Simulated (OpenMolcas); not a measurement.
# CPF/pcseg-1 run of SiNH4O− (SMILES N[SiH-]O)

What is the energy change on altering one bond length of SiNH4O− at CPF/pcseg-1? 

The calculation is run with OpenMolcas 26.06.

9 further runs of the same task are left out: 1 that didn't finish, 8 set aside as unsound or not needed.

### Step 1. The system as given

The species is SiNH4O− (7 atoms), meant as a singlet with charge -1. As SMILES, `N[SiH-]O`. The coordinates come from a GFN2-xTB relaxation. This is one conformer, not always the lowest.

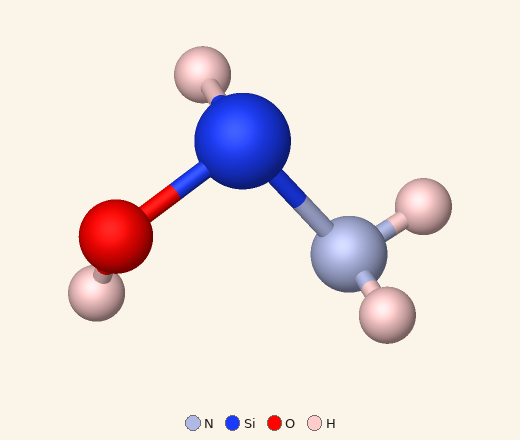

The structure, seen from a chosen angle (nitrogen light blue, silicon blue, oxygen red, hydrogen pink).

### Step 2. The energy at CPF/pcseg-1

Contents of calc.input:

```
>>> EXPORT MOLCAS_PRINT=2

&GATEWAY
 BASLIB=$CurrDir
 COORD
 7
 angstrom
 N       -0.940250       0.080330      -0.489950
 Si       0.408150       0.625000       0.628660
 O        1.725490      -0.181570      -0.074880
 H       -0.881470       0.565790      -1.381210
 H       -1.837290       0.339730      -0.090590
 H        0.007340      -0.353090       1.768080
 H        1.518040      -1.076200      -0.360110
 BASIS=pcseg-1
 GROUP=NoSym

&SEWARD

&SCF
 CHARGE=-1
 PRORBITALS=0

&MOTRA
 FROZEN=7

&GUGA
 ELECTRONS=20
 SPIN=1
 INACTIVE=10
 ACTIVE=0
 CIALL=1

&CPF
 CPF
```

The basis set pcseg-1 is read from a file made from the Basis Set Exchange's data (not shown).

Launch:

```
$ export MOLCAS_MEM=1860
$ pymolcas calc.input > calc.log
```

Output:

```text
--- Start Module: gateway ---
[...]
--- Stop Module: gateway /rc=_RC_ALL_IS_WELL_ ---
[...]
      Basis functions           66
[...]
       Convergence after  16 Iterations
[...]
::    Total SCF energy                               -420.5241371137
[...]
      Total spin, S                                     0.0000000000
[...]
      *** WARNING: Default frozen orbitals is overwritten by user input.
      *** Default values:   4
[...]
--- Start Module: guga ---
[...]
--- Stop Module: guga /rc=_RC_ALL_IS_WELL_ ---
--- Start Module: cpf ---
[...]
      Active orbitals                            0       0
[...]
      Spin quantum number                      0.0
[...]
     FINAL CPF ENERGY         -421.01614697
     FINAL CORRELATION ENERGY   -0.49200986  REFERENCE ENERGY    -420.52413711
[...]
      Total electronic charge=   34.000000
      Total            charge=   -1.000000
[...]
      Dipole Moment (debye):
      Origin of the operator (angstrom)=    0.3975    0.2448    0.1526
                   X= -1.1914E+00               Y= -1.6458E+00               Z= -2.5038E+00           Total=  3.2245E+00
      Quadrupole Moment (debye*angstrom):
[...]
--- Stop Module: cpf /rc=_RC_ALL_IS_WELL_ ---
[...]
```

Wall time 8.1 s (1 thread of Arm Neoverse V1, shared host); peak memory 0.41 GiB.

### Step 3. The distorted shape

Contents of calc.input:

```
&GATEWAY
BasLib=$CurrDir
Coord
7
angstrom
N       -0.808523      -0.000323      -0.560300
Si       0.539877       0.544347       0.558310
O        1.725490      -0.181570      -0.074880
H       -0.749743       0.485137      -1.451560
H       -1.705563       0.259077      -0.160940
H        0.139067      -0.433743       1.697730
H        1.518040      -1.076200      -0.360110
Basis=pcseg-1
Group=NoSym
&SEWARD
&SCF
Charge=-1
PrOrbitals=0
&MOTRA
Frozen=7
&GUGA
Electrons=20
Spin=1
Inactive=10
Active=0
CIAll=1
&CPF
CPF
```

The basis set pcseg-1 is read from a file made from the Basis Set Exchange's data (not shown).

Launch:

```
$ export MOLCAS_MEM=1860
$ pymolcas calc.input > calc.log
```

Output:

```text
--- Start Module: gateway ---
[...]
--- Stop Module: gateway /rc=_RC_ALL_IS_WELL_ ---
[...]
      Basis functions           66
[...]
       Convergence after  16 Iterations
[...]
::    Total SCF energy                               -420.4989330266
[...]
      Total spin, S                                     0.0000000000
[...]
      *** WARNING: Default frozen orbitals is overwritten by user input.
      *** Default values:   4
[...]
--- Start Module: guga ---
[...]
--- Stop Module: guga /rc=_RC_ALL_IS_WELL_ ---
--- Start Module: cpf ---
[...]
      Active orbitals                            0       0
[...]
      Spin quantum number                      0.0
[...]
     FINAL CPF ENERGY         -420.98763251
     FINAL CORRELATION ENERGY   -0.48869948  REFERENCE ENERGY    -420.49893303
[...]
      Total electronic charge=   34.000000
      Total            charge=   -1.000000
[...]
      Dipole Moment (debye):
      Origin of the operator (angstrom)=    0.4931    0.1863    0.1016
                   X= -5.3977E-01               Y= -2.0333E+00               Z= -2.8366E+00           Total=  3.5316E+00
      Quadrupole Moment (debye*angstrom):
[...]
--- Stop Module: cpf /rc=_RC_ALL_IS_WELL_ ---
[...]
```

Run time: 8.1 s. Hardware: 1 thread of Arm Neoverse V1, shared host; peak memory 0.41 GiB.

### Step 4. Outcome

Level: CPF/pcseg-1, 7 core orbitals frozen.

| quantity | value |
| --- | --- |
| first shape: total energy | -421.01615 Eh |
| first shape: HOMO energy (Hartree–Fock orbitals) | -1.12 eV |
| first shape: LUMO energy (Hartree–Fock orbitals) | 8.77 eV |
| first shape: HOMO–LUMO gap (to an unbound level, set by the basis) | 9.89 eV |
| first shape: correlation energy (7 core orbitals frozen) | -492.0 mEh |
| distorted shape: total energy | -420.98763 Eh |
| distorted shape: HOMO energy (Hartree–Fock orbitals) | -0.77 eV |
| distorted shape: LUMO energy (Hartree–Fock orbitals) | 8.87 eV |
| distorted shape: HOMO–LUMO gap (to an unbound level, set by the basis) | 9.64 eV |
| distorted shape: correlation energy (7 core orbitals frozen) | -488.7 mEh |
| energy change with the Si2–O3 bond shortened from 1.697 to 1.528 Å | 0.776 eV |

In words: With the Si2–O3 bond shortened from 1.697 to 1.528 Å the energy rises by 0.78 eV (74.9 kJ/mol). The first shape isn't relaxed at this level, so the change isn't measured from a minimum. Mulliken charges (distorted shape) of the mean-field density run from -0.75 on N1 to +0.34 on Si2; they depend strongly on the basis.
